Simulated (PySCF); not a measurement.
# C₅H₈B (SMILES B1C=[C]CCC1) (doublet): what the fields show

Input file:

```
{"job": {"kind": "epr", "basis": "pcH-1"}, "charge": 0, "multiplicity": 2}
B      0.972424    -1.218905    -0.219327
C      1.782759     0.032134     0.184336
C      1.134712     1.176388     0.166183
C     -0.292689     1.450581     0.016610
C     -1.115323     0.207450     0.409777
C     -0.594485    -1.034830    -0.316457
H      1.506259    -2.211016    -0.539252
H      2.853897    -0.000763     0.334819
H     -0.589667     2.303278     0.633867
H     -0.486048     1.718816    -1.028085
H     -2.169121     0.388038     0.183306
H     -1.020610     0.055618     1.487388
H     -0.848344    -0.953923    -1.380883
H     -1.134442    -1.913338     0.045551
```

Command:

```sh
OMP_NUM_THREADS=1 python probes_run.py task.json out
```

Geometry: GFN2-xTB.

Theory: UKS B3LYP, pcH-1 on B C H, non-relativistic, mean-field spin-orbit, GIAO (PySCF 2.14.0, density-fitted response routines).

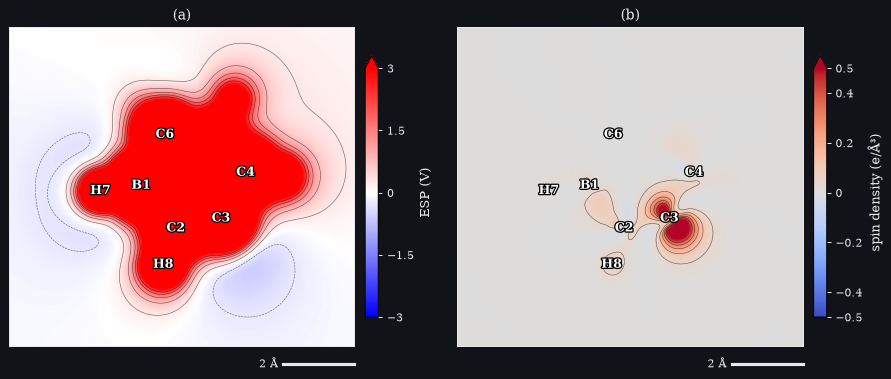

Figure 1. (a) molecular electrostatic potential; (b) spin density (α minus β) on the plane of atoms B1, C2 and H8.

Read the bonding off the picture.

- The section cuts through B, C and H sites.
- The unpaired spin (1 electron) lies mostly on C3 (about 0.7) and C4 (about 0.1), in electrons by Hirshfeld's partition.
- In this plane, outside the dense part of the molecule, the potential is most negative (−0.6 V) near C3.

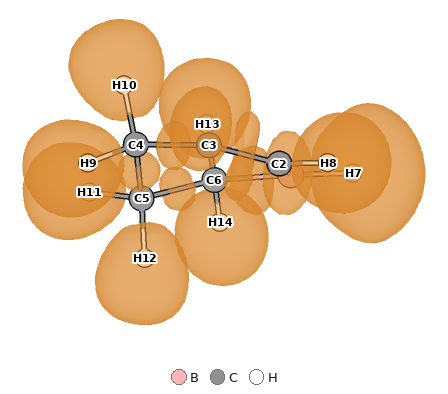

Figure 2. Isosurface of the electron localisation function at 0.85 (orange), seen from one side. Only the valence region is drawn (cores and ρ < 0.01 e/Å³ removed).

Where are the electrons localised?

The surface consists of two regions between bonded B–C atoms (shared pairs), four regions between bonded C–C atoms (shared pairs), eight regions around hydrogen nuclei and one lobe on C, pointing away from the bonds (non-bonding electrons). Profiles from the grid: C–C (1.32 Å): the ELF peaks at about 0.90 between the atoms (a short, multiple covalent bond). C–B (1.54 Å): the ELF peaks at about 0.95 between the atoms; a covalent bond.

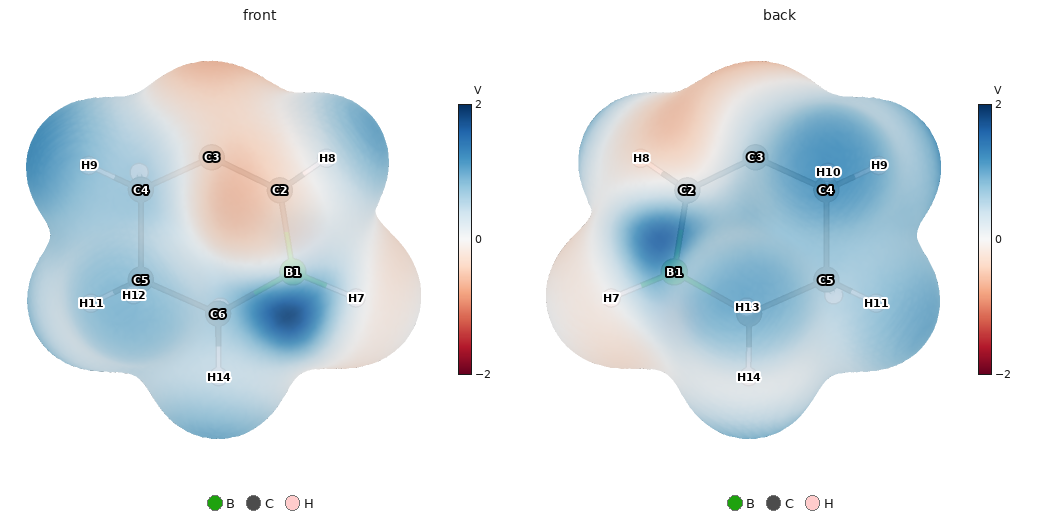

Figure 3. The molecular electrostatic potential painted on the density surface at 0.004 e/bohr³, seen from the front and from behind; red is negative and blue positive.

Which sites attract a positive test charge, and which a negative one?

A positive charge is drawn to the negative regions and a negative charge to the positive ones. The most negative region (about −0.6 V, or −14 kcal/mol for a unit charge) lies over C2 and C3, the most positive (about +1.6 V, or +37 kcal/mol for a unit charge) over B1.

Cost: the PySCF run behind this (14 atoms in its input) took 87 s on one thread of AMD EPYC, with a peak memory of 0.85 GiB. The host was shared, so the time is rough.
